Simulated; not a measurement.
## Electronic structure of C₃H₁₁AlN (doublet) in real space

Input

```
crystal:
  periodic: [false, false, false]
  atoms:
    - {symbol: H, position_ang: [-1.095921, 1.073877, 0.533026]}
    - {symbol: C, position_ang: [0.026580, 1.639461, 0.983004]}
    - {symbol: Al, position_ang: [0.100906, -0.197029, -0.108483]}
    - {symbol: C, position_ang: [0.625770, -1.642165, 1.108320]}
    - {symbol: C, position_ang: [0.932871, 0.133593, -1.852841]}
    - {symbol: N, position_ang: [-1.808406, 0.065518, -0.144235]}
    - {symbol: H, position_ang: [0.298621, 2.588713, 0.521859]}
    - {symbol: H, position_ang: [0.145687, 1.665914, 2.066432]}
    - {symbol: H, position_ang: [1.687180, -1.594897, 1.370327]}
    - {symbol: H, position_ang: [0.455175, -2.620632, 0.644608]}
    - {symbol: H, position_ang: [0.060303, -1.625289, 2.045555]}
    - {symbol: H, position_ang: [0.800848, -0.728629, -2.515844]}
    - {symbol: H, position_ang: [2.009534, 0.307726, -1.767699]}
    - {symbol: H, position_ang: [0.504394, 1.002556, -2.362302]}
    - {symbol: H, position_ang: [-2.442278, -0.458449, 0.443248]}
    - {symbol: H, position_ang: [-2.301164, 0.389631, -0.964975]}
basis:
  gaussian: {orbitals: def2-TZVPP}
magnetization: {spin_polarized: true, initial_magnetization: 1}
hamiltonian: {xc: pbe0, dispersion: d4}
output: {orbitals: {seedname: orbitals}}
```

Run with:

```sh
dft run in.yaml --threads 4 --pin off --events-out ev --progress --plain --max-ram 41984MiB --backend cuda --devices 0, --max-vram 37GiB
```

A transition-state structure; geometry: PBE0-D4/def2-TZVP.

Theory: UKS PBE0-D4/def2-TZVPP.

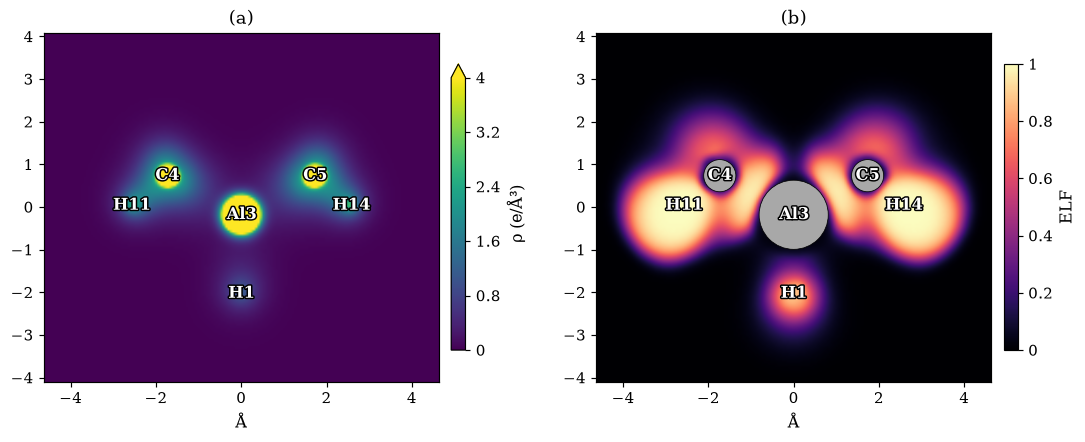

Figure 1. (a) total electron density; (b) ELF on the plane of atoms Al3, C5 and H14. Grey discs cover the atomic cores in the ELF map.

> What does the map show?

The plane passes through H, Al and C nuclei.
C–Al (1.96 Å): the density is about 0.71 e/Å³ at the midpoint; the ELF peaks at about 0.95 between the atoms; a shared but strongly polarised pair.
C–H (1.09 Å): ρ at the midpoint is about 1.9 e/Å³; the ELF climbs to about 1 towards the hydrogen, as it does in any bond to H; an ordinary covalent bond to hydrogen.
Al–H (1.86 Å): the density is about 0.29 e/Å³ at the midpoint; the ELF climbs to about 0.95 towards the hydrogen.

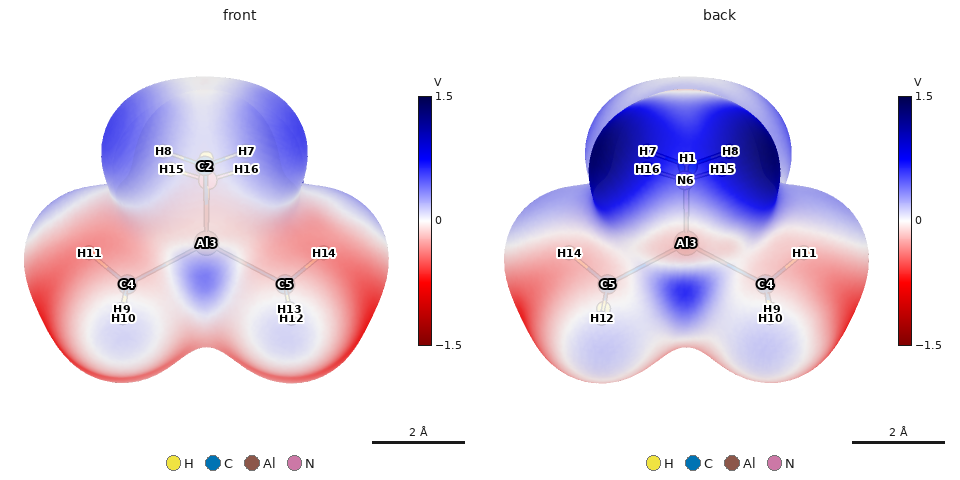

Figure 2. The molecular electrostatic potential painted on the density surface at 0.001 e/bohr³, seen from the front and from behind; the colour scale runs from red (negative) to blue (positive).

> Where is the surface potential most negative and most positive?

The most negative region (about −0.7 V) lies over C4 and C5, the most positive (about +1.4 V) over H15 and H16.

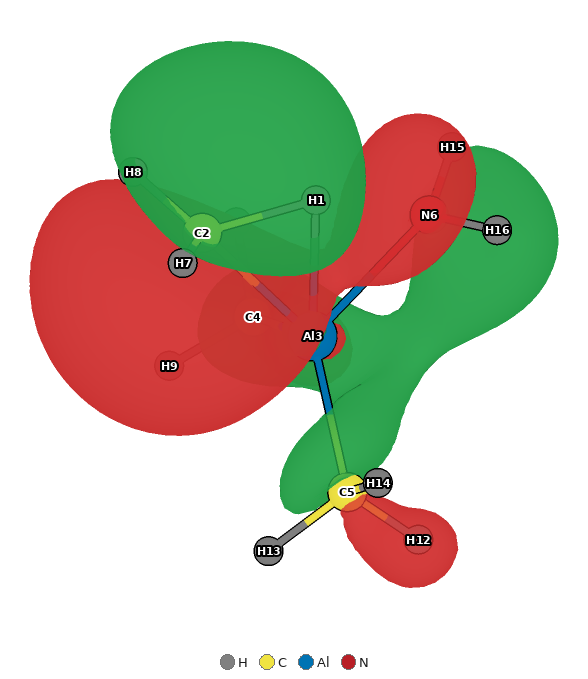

Figure 3. One frontier orbital at ±0.06 Å⁻³ᐟ² (green and red are the two phases), seen at an oblique angle.

> Which orbital is it: HOMO (β) or LUMO (β)?

The LUMO (β), at −3.07 eV. It lies mainly on C2 (about 55 %), Al3 (about 10 %), N6 (about 10 %) and H1 (about 10 %).

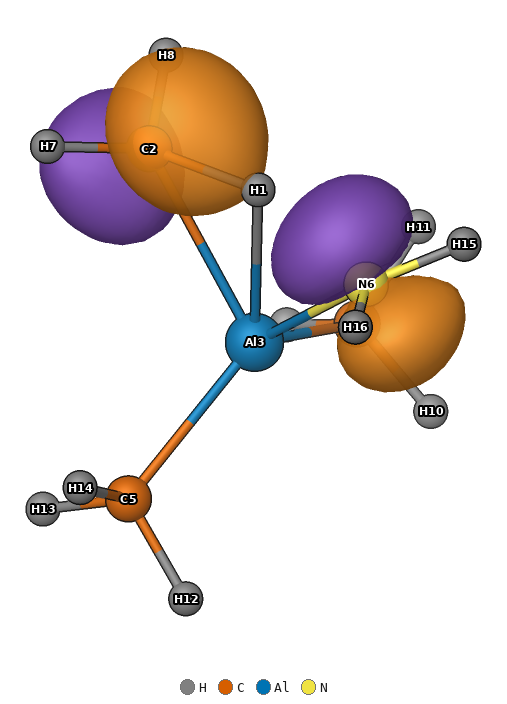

Figure 4. The HOMO (α) at ±0.2 Å⁻³ᐟ² (orange and purple are the two phases), seen at an oblique angle.

> Where does this orbital lie, and at what energy?

Its weight (Hirshfeld) is mainly on C2 (about 40 %), N6 (about 30 %) and H1 (about 5 %). Its energy is −7.04 eV.

The PBE0-D4/def2-TZVPP run behind this (16 atoms in its input) took 8 s of wall time on one NVIDIA H100 GPU, with 4 threads of AMD EPYC 7R13. The host and GPU were shared, and the program was a development build.
